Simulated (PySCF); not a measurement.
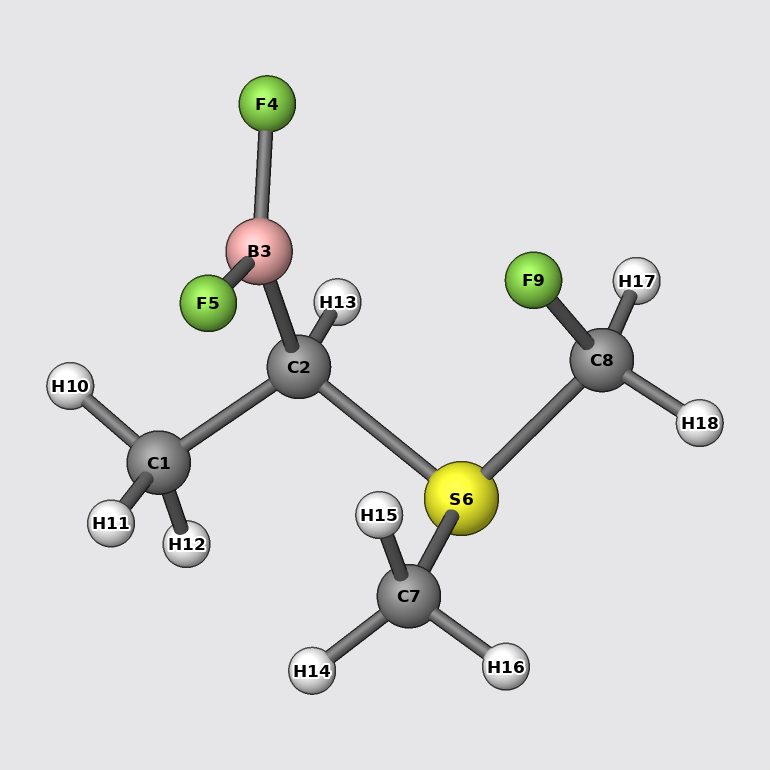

The questions are on isotropic NMR shieldings of the F atoms. Charge +1, singlet. The geometry was computed by an optimisation with GFN2-xTB. No frequency run is at hand to confirm it as a minimum. Level of theory: GIAO PBE0/pcSseg-1 NMR shielding, non-relativistic, gas phase (PySCF 2.14.0).

List the isotropic NMR shieldings of the F atoms.

| atom | σ (ppm) |
| --- | --- |
| F4 | 229.8 |
| F5 | 239.8 |
| F9 | 388.6 |

The geometry is semi-empirical. Around B such bond lengths and angles can be off by a tenth of an ångström or more and by several degrees, and values that hang on the shape move with them.

Time and hardware: the PBE0/pcSseg-1 NMR shielding run behind this (18 atoms in its input) took 77 s on one thread of Intel Xeon at 2.7 GHz, with a peak memory of 0.93 GiB. The host was shared with other jobs, which can slow a run.
